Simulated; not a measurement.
## Single-point calculation of Mo$_{4}$SeS$_{8}$ (part 1 of 2)

- system: Mo$_{4}$SeS$_{8}$ (slab, 13 atoms in the cell)
- method: DFT PBE+D3(BJ), scalar-relativistic, plane waves, PAW, PAW set soft_1, spin-polarised

Figures and captions count atoms from 1; the log counts them from 0 in places.

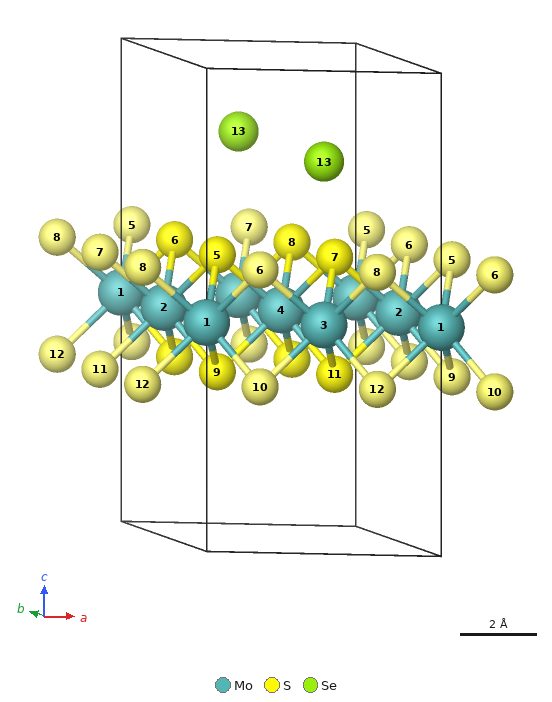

The structure as given in the input (ball-and-stick view of the cell of the calculation, with the vacuum cut short, seen slightly off an axis; neighbours outside the cell are drawn fainter; atoms are numbered from 1 in the order of the input). An atom can appear more than once, as a periodic image.

**Key numbers**

```tsv
quantity	value
outcome	converged
electrons treated	120
free energy	−32522.0280 eV
work function, top face	5.68 eV
work function, bottom face	5.33 eV
Fermi energy	0.001 eV
gap on the k-point mesh	none (metallic)
net moment of the cell	2.00 μB
integrated absolute moment	2.06 μB
work function (upper face)	5.68 eV
largest force (length of the vector)	0.197 eV/Å
hardware	4 threads of Arm Neoverse N1, 98 GiB of memory available, shared host
wall time	86 s (CPU time 5.4 min)
peak memory	1.7 GiB
```

Warnings of the run: the exchange-correlation potential is rough where the density is thin.

**Input file**
```yaml
crystal:
  lattice:
    - [6.3080736968, 0.0, 0.0]
    - [-3.1540368484, 5.4629520704, 0.0]
    - [0.0, 0.0, 20.1349133952]
  atoms:
    - { symbol: Mo, position: [0.0, 0.0, 0.2765076059] }
    - { symbol: Mo, position: [0.0, 0.5, 0.2765076059] }
    - { symbol: Mo, position: [0.5, 0.0, 0.2765076059] }
    - { symbol: Mo, position: [0.5, 0.5, 0.2765076059] }
    - { symbol: S, position: [0.1666666667, 0.3333333333, 0.3543553059] }
    - { symbol: S, position: [0.1666666667, 0.8333333333, 0.3543553059] }
    - { symbol: S, position: [0.6666666667, 0.3333333333, 0.3543553059] }
    - { symbol: S, position: [0.6666666667, 0.8333333333, 0.3543553059] }
    - { symbol: S, position: [0.1666666667, 0.3333333333, 0.1986599059] }
    - { symbol: S, position: [0.1666666667, 0.8333333333, 0.1986599059] }
    - { symbol: S, position: [0.6666666667, 0.3333333333, 0.1986599059] }
    - { symbol: S, position: [0.6666666667, 0.8333333333, 0.1986599059] }
    - { symbol: Se, position: [0.5, 0.0, 0.4939138898], spin: 2.0 }
basis:
  ecutwfc: 420
kpoints:
  mp_grid: { grid: [6, 6, 1] }
hamiltonian:
  xc: pbe
  pseudopotentials: { kind: paw, paw: { folder: soft_1 } }
  dispersion: d3bj
scf:
  occupations: { method: gaussian, width: 0.05 }
output:
  forces: true
  eigenvalues: true
  populations: true
  write_density: true
  write_potential: true
  elf: true
  volumetric_format: npy
magnetization:
  spin_polarized: true
efield:
  axis: 3
  dipole_correction: true
  ramp_width: 0.04
```

Launched with:
```bash
dft run input.yaml --threads 4 --pin off --max-ram 12288MiB --backend cpu --events-out ev --progress --plain --runs-dir out
```

**Output**
```
Engine: dft, aarch64-unknown-linux-gnu
Pseudopotentials: kind: paw
Pseudopotential: Mo, paw, valence charge 14, recommended cutoff 420 eV (normal), [file]
Pseudopotential: S, paw, valence charge 6, recommended cutoff 420 eV (normal), [file]
Pseudopotential: Se, paw, valence charge 16, recommended cutoff 420 eV (normal), [file]
Functional definition: PBE
  parameter kappa = 0.804
  parameter beta = 0.06672455060314922
  exchange = pbe_x(kappa = kappa, mu = beta*pi^2/3)
  correlation = pbe_c(beta = beta)
Crystal: 13 atoms, lattice volume = 693.863 Å³
Basis set: ecut = 420 eV, 13555 PW (Γ), exchange–correlation on 90×90×270 points (8 copies of the dense FFT grid, shifted against one another)
Bands: 74, of which v1, the nominal top of the filled ones, is band 60 counted from 1 (59 counted from 0)
Symmetry: 6 space group operations
k-points: 7 of 36 (time reversal used)
Non-local potential: Mo, projectors of the file, l = 0: 3, l = 1: 2, l = 2: 2, l = 3: 1
Non-local potential: S, projectors of the file, l = 0: 2, l = 1: 2, l = 2: 1
Non-local potential: Se, projectors of the file, l = 0: 2, l = 1: 2, l = 2: 3, l = 3: 1
PAW form: soft (Blöchl's): semilocal exchange-correlation on the pseudo side does not see the compensation charge
PAW one-centre angular grid: Mo, 590 points (default); XC on 64 Gauss nodes
PAW one-centre angular grid: S, 110 points (default); XC on 64 Gauss nodes
PAW one-centre angular grid: Se, 590 points (default); XC on 64 Gauss nodes
Initial density: superposition of atomic densities (neutral atoms: chi_scale 0, normalization atom)
Starting moments: Σ|m| = 2 μB on 1 of 13 sites
Initial wavefunctions: pseudopotential atomic-orbital guess
Functional: x = pbe(κ = 0.804, μ = 0.2195149727645171), c = pbe(β = 0.06672455060314922)
SCF iter   1: F=—  HF=-32527.744238 eV  |F-HF|=—  |Δ(HF+E_count)|=         —  Δρ=2.45e-2 (↑2.44e-2 ↓2.45e-2)  dr2=2.55e1  dr2_m=2.63e-3  M=2.000 μB ∫|m|=2.034 μB  β_m=1.00  ethr=3.10e-3  p=0.000 e·Å  D=4.13e-6 V/Å  ΔV_dip=-0.00 eV  dr2_dipole=9.72e-4  V_vac-E_F(+/−)=5.66/5.66 eV  ⟨swp⟩=10.1  Hψ=5606  notcnv=0
Mixer restart at iter 1: flushing history
efield: sawtooth ramp at fractional position 0.8263 (placed from the atoms, in the widest stretch of the axis that holds none; the zero of the levels goes with the place), width 0.0400; the density the first Hamiltonian is built on has a dipole p = 0.000 e·Å; the dipole correction subtracts the counter field D = 4.13e-6 V/Å, which shifts the + side's vacuum level by -0.00 eV against the − side's; the planar-averaged density in the ramp window peaks in size at 3.6e-6 e/Å³
preconditioner: auto → LDOS  [metal: Δε(μ)=0.010 eV  Ē_g=8.400 eV  σ=0.050 eV  W_gap=0.11  n_scr=96 (ndim 8)  ℏωp=12.4 eV  f_vac=0.605  D(μ)=18.00/eV (n_scr^D=108)]
spin=Collinear: LDOS preconditioning applied to the charge; magnetization (m = ρ↑ − ρ↓) channel mixes plain (no charge-response kernel on spin).
SCF iter   2: F=—  HF=-32522.662732 eV  |F-HF|=—  |Δ(HF+E_count)|=    5.08e0  Δρ=9.85e-3 (↑9.85e-3 ↓9.83e-3)  dr2=3.17e0  dr2_m=4.65e-4  M=2.000 μB ∫|m|=2.049 μB  β_m=0.35  ethr=3.10e-3  p=0.073 e·Å  D=1.90e-2 V/Å  ΔV_dip=-0.38 eV  dr2_dipole=2.18e-1  V_vac-E_F(+/−)=5.70/6.09 eV  ⟨swp⟩=3.0  Hψ=2129  notcnv=0  defer=84
density mixer auto → msr1: a metal under ldos (density of states about μ 0.48 of a free-electron gas's, 96 screened modes)
SCF iter   3: F=—  HF=-32522.058932 eV  |F-HF|=—  |Δ(HF+E_count)|=   6.04e-1  Δρ=4.99e-3 (↑4.99e-3 ↓4.96e-3)  dr2=4.62e-1  dr2_m=3.59e-4  M=2.000 μB ∫|m|=2.061 μB  β_m=0.40  ethr=2.64e-3  p=-0.079 e·Å  D=-2.07e-2 V/Å  ΔV_dip=0.42 eV  dr2_dipole=9.86e-3  V_vac-E_F(+/−)=5.71/5.30 eV  ⟨swp⟩=2.8  Hψ=1558  notcnv=0  defer=84
SCF iter   4: F=—  HF=-32522.017344 eV  |F-HF|=—  |Δ(HF+E_count)|=   4.16e-2  Δρ=2.52e-3 (↑2.51e-3 ↓2.52e-3)  dr2=1.05e-1  dr2_m=2.17e-4  M=2.000 μB ∫|m|=2.067 μB  β_m=0.54  ethr=3.85e-4  p=-0.064 e·Å  D=-1.67e-2 V/Å  ΔV_dip=0.34 eV  dr2_dipole=2.29e-3  V_vac-E_F(+/−)=5.71/5.38 eV  ⟨swp⟩=2.5  Hψ=1691  notcnv=0  defer=82
SCF iter   5: F=—  HF=-32522.023543 eV  |F-HF|=—  |Δ(HF+E_count)|=   6.20e-3  Δρ=3.94e-4 (↑3.57e-4 ↓3.94e-4)  dr2=6.00e-3  dr2_m=7.86e-5  M=2.000 μB ∫|m|=2.073 μB  β_m=0.55  ethr=8.75e-5  p=-0.083 e·Å  D=-2.17e-2 V/Å  ΔV_dip=0.44 eV  dr2_dipole=1.25e-3  V_vac-E_F(+/−)=5.70/5.26 eV  ⟨swp⟩=2.4  Hψ=1660  notcnv=0  defer=79
SCF iter   6: F=—  HF=-32522.025461 eV  |F-HF|=—  |Δ(HF+E_count)|=   1.92e-3  Δρ=2.25e-4 (↑1.79e-4 ↓2.25e-4)  dr2=1.72e-3  dr2_m=6.11e-5  M=2.000 μB ∫|m|=2.074 μB  β_m=0.77  ethr=5.00e-6  p=-0.081 e·Å  D=-2.11e-2 V/Å  ΔV_dip=0.42 eV  dr2_dipole=3.47e-4  V_vac-E_F(+/−)=5.69/5.27 eV  ⟨swp⟩=2.6  Hψ=1862  notcnv=0  defer=79
SCF iter   7: F=—  HF=-32522.026451 eV  |F-HF|=—  |Δ(HF+E_count)|=   9.90e-4  Δρ=1.80e-4 (↑1.08e-4 ↓1.80e-4)  dr2=1.50e-3  dr2_m=4.78e-5  M=2.000 μB ∫|m|=2.076 μB  β_m=0.73  ethr=1.43e-6  p=-0.076 e·Å  D=-1.98e-2 V/Å  ΔV_dip=0.40 eV  dr2_dipole=2.33e-4  V_vac-E_F(+/−)=5.68/5.28 eV  ⟨swp⟩=2.1  Hψ=1547  notcnv=0  defer=79
SCF iter   8: F=—  HF=-32522.026423 eV  |F-HF|=—  |Δ(HF+E_count)|=   2.81e-5  Δρ=1.69e-4 (↑7.13e-5 ↓1.69e-4)  dr2=7.59e-4  dr2_m=5.26e-5  M=2.000 μB ∫|m|=2.078 μB  β_m=0.86  ethr=1.25e-6  p=-0.073 e·Å  D=-1.89e-2 V/Å  ΔV_dip=0.38 eV  dr2_dipole=1.73e-4  V_vac-E_F(+/−)=5.67/5.29 eV  ⟨swp⟩=2.0  Hψ=1477  notcnv=0  defer=79
SCF iter   9: F=—  HF=-32522.026751 eV  |F-HF|=—  |Δ(HF+E_count)|=   3.28e-4  Δρ=1.48e-4 (↑7.16e-5 ↓1.48e-4)  dr2=5.57e-4  dr2_m=4.09e-5  M=2.000 μB ∫|m|=2.080 μB  β_m=0.91  ethr=6.33e-7  p=-0.069 e·Å  D=-1.81e-2 V/Å  ΔV_dip=0.36 eV  dr2_dipole=9.99e-5  V_vac-E_F(+/−)=5.65/5.29 eV  ⟨swp⟩=2.9  Hψ=1906  notcnv=0  defer=79
SCF iter  10: F=—  HF=-32522.027282 eV  |F-HF|=—  |Δ(HF+E_count)|=   5.31e-4  Δρ=1.61e-4 (↑9.08e-5 ↓1.61e-4)  dr2=8.21e-4  dr2_m=3.86e-5  M=2.000 μB ∫|m|=2.082 μB  β_m=0.70  ethr=4.64e-7  p=-0.065 e·Å  D=-1.68e-2 V/Å  ΔV_dip=0.34 eV  dr2_dipole=7.34e-6  V_vac-E_F(+/−)=5.65/5.31 eV  ⟨swp⟩=3.0  Hψ=2191  notcnv=0  defer=79
SCF iter  11: F=—  HF=-32522.027751 eV  |F-HF|=—  |Δ(HF+E_count)|=   4.69e-4  Δρ=1.06e-4 (↑8.50e-5 ↓1.06e-4)  dr2=5.54e-4  dr2_m=1.70e-5  M=2.000 μB ∫|m|=2.083 μB  β_m=0.75  ethr=4.64e-7  p=-0.059 e·Å  D=-1.53e-2 V/Å  ΔV_dip=0.31 eV  dr2_dipole=7.44e-5  V_vac-E_F(+/−)=5.64/5.33 eV  ⟨swp⟩=3.0  Hψ=2211  notcnv=0  defer=79
SCF iter  12: F=—  HF=-32522.027889 eV  |F-HF|=—  |Δ(HF+E_count)|=   1.38e-4  Δρ=6.94e-5 (↑3.92e-5 ↓6.94e-5)  dr2=1.57e-4  dr2_m=8.56e-6  M=2.000 μB ∫|m|=2.083 μB  β_m=0.77  ethr=4.62e-7  p=-0.061 e·Å  D=-1.60e-2 V/Å  ΔV_dip=0.32 eV  dr2_dipole=1.66e-5  V_vac-E_F(+/−)=5.65/5.33 eV  ⟨swp⟩=2.5  Hψ=1883  notcnv=0  defer=79
SCF iter  13: F=—  HF=-32522.027937 eV  |F-HF|=—  |Δ(HF+E_count)|=   4.73e-5  Δρ=5.92e-5 (↑4.27e-5 ↓5.92e-5)  dr2=1.64e-4  dr2_m=5.31e-6  M=2.000 μB ∫|m|=2.083 μB  β_m=0.26  ethr=1.31e-7  p=-0.064 e·Å  D=-1.68e-2 V/Å  ΔV_dip=0.34 eV  dr2_dipole=2.17e-8  V_vac-E_F(+/−)=5.66/5.32 eV  ⟨swp⟩=3.2  Hψ=2182  notcnv=0  defer=79
SCF iter  14: F=—  HF=-32522.027949 eV  |F-HF|=—  |Δ(HF+E_count)|=   1.25e-5  Δρ=3.49e-5 (↑1.75e-5 ↓3.49e-5)  dr2=2.18e-5  dr2_m=2.52e-6  M=2.000 μB ∫|m|=2.082 μB  β_m=0.38  ethr=1.31e-7  p=-0.064 e·Å  D=-1.68e-2 V/Å  ΔV_dip=0.34 eV  dr2_dipole=2.53e-6  V_vac-E_F(+/−)=5.67/5.33 eV  ⟨swp⟩=2.5  Hψ=1770  notcnv=0  defer=79
SCF iter  15: F=—  HF=-32522.027958 eV  |F-HF|=—  |Δ(HF+E_count)|=   8.34e-6  Δρ=2.81e-5 (↑1.17e-5 ↓2.81e-5)  dr2=9.87e-6  dr2_m=1.11e-6  M=2.000 μB ∫|m|=2.082 μB  β_m=0.47  ethr=1.82e-8  p=-0.065 e·Å  D=-1.71e-2 V/Å  ΔV_dip=0.34 eV  dr2_dipole=2.41e-8  V_vac-E_F(+/−)=5.67/5.33 eV  ⟨swp⟩=3.7  Hψ=2364  notcnv=0  defer=79
SCF iter  16: F=—  HF=-32522.027965 eV  |F-HF|=—  |Δ(HF+E_count)|=   7.26e-6  Δρ=1.59e-5 (↑5.97e-6 ↓1.59e-5)  dr2=3.82e-6  dr2_m=4.52e-7  M=2.000 μB ∫|m|=2.082 μB  β_m=0.48  ethr=8.22e-9  p=-0.066 e·Å  D=-1.71e-2 V/Å  ΔV_dip=0.35 eV  dr2_dipole=2.14e-7  V_vac-E_F(+/−)=5.67/5.33 eV  ⟨swp⟩=3.6  Hψ=2400  notcnv=0  defer=79
SCF iter  17: F=—  HF=-32522.027968 eV  |F-HF|=—  |Δ(HF+E_count)|=   3.13e-6  Δρ=5.06e-6 (↑3.20e-6 ↓5.06e-6)  dr2=7.60e-7  dr2_m=3.42e-8  M=2.000 μB ∫|m|=2.082 μB  β_m=0.48  ethr=3.18e-9  p=-0.066 e·Å  D=-1.72e-2 V/Å  ΔV_dip=0.35 eV  dr2_dipole=5.97e-9  V_vac-E_F(+/−)=5.68/5.33 eV  ⟨swp⟩=3.0  Hψ=2232  notcnv=0  defer=79
SCF iter  18: F=—  HF=-32522.027968 eV  |F-HF|=—  |Δ(HF+E_count)|=   2.78e-7  Δρ=1.61e-6 (↑1.41e-6 ↓1.61e-6)  dr2=1.29e-7  dr2_m=1.77e-9  M=2.000 μB ∫|m|=2.082 μB  β_m=0.60  ethr=6.33e-10  p=-0.066 e·Å  D=-1.73e-2 V/Å  ΔV_dip=0.35 eV  dr2_dipole=1.22e-9  V_vac-E_F(+/−)=5.68/5.33 eV  ⟨swp⟩=3.0  Hψ=2180  notcnv=0  defer=79
SCF iter  19: F=—  HF=-32522.027968 eV  |F-HF|=—  |Δ(HF+E_count)|=   1.56e-7  Δρ=1.06e-6 (↑9.13e-7 ↓1.06e-6)  dr2=6.09e-8  dr2_m=1.46e-9  M=2.000 μB ∫|m|=2.082 μB  β_m=0.53  ethr=8.33e-11  p=-0.066 e·Å  D=-1.73e-2 V/Å  ΔV_dip=0.35 eV  dr2_dipole=1.58e-9  V_vac-E_F(+/−)=5.68/5.33 eV  ⟨swp⟩=18.7  Hψ=8923  notcnv=0
SCF iter  20: F=—  HF=-32522.027968 eV  |F-HF|=—  |Δ(HF+E_count)|=   5.31e-9  Δρ=8.24e-7 (↑3.03e-7 ↓8.24e-7)  dr2=4.38e-9  dr2_m=1.45e-9  M=2.000 μB ∫|m|=2.082 μB  β_m=0.68  ethr=5.07e-11  p=-0.066 e·Å  D=-1.73e-2 V/Å  ΔV_dip=0.35 eV  dr2_dipole=3.38e-12  V_vac-E_F(+/−)=5.68/5.33 eV  ⟨swp⟩=9.3  Hψ=6715  notcnv=0
SCF iter  21: F=-32522.027968 eV  HF=-32522.027968 eV  |F-HF|=4.64e-9  |Δ(HF+E_count)|=   1.51e-8  Δρ=2.82e-7 (↑2.34e-7 ↓2.82e-7)  dr2=6.17e-9  dr2_m=5.59e-11  M=2.000 μB ∫|m|=2.082 μB  ethr=3.65e-12  p=-0.066 e·Å  D=-1.73e-2 V/Å  ΔV_dip=0.35 eV  dr2_dipole=3.12e-10  V_vac-E_F(+/−)=5.68/5.33 eV  ⟨swp⟩=10.2  Hψ=6836  notcnv=0
SCF 1 converged in 21 iterations: F = -32522.027968 eV  dr2 = 6.17e-9
  greatest PAW one-centre occupation: 1.000 electrons in one spin orbital (limit 2), on the Se atom at site 12 (counted from 0), in its partial waves of l = 2
```

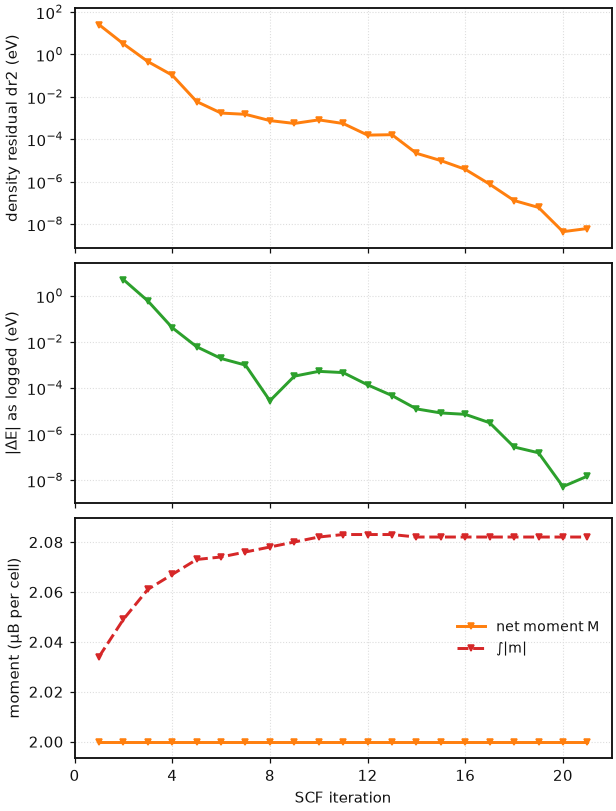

Convergence of the self-consistent field: density residual dr2, size of the energy change and magnetic moment against the SCF iteration. The residual falls almost steadily, with no more than small rises. The net moment stays at 2.0 μB per cell.
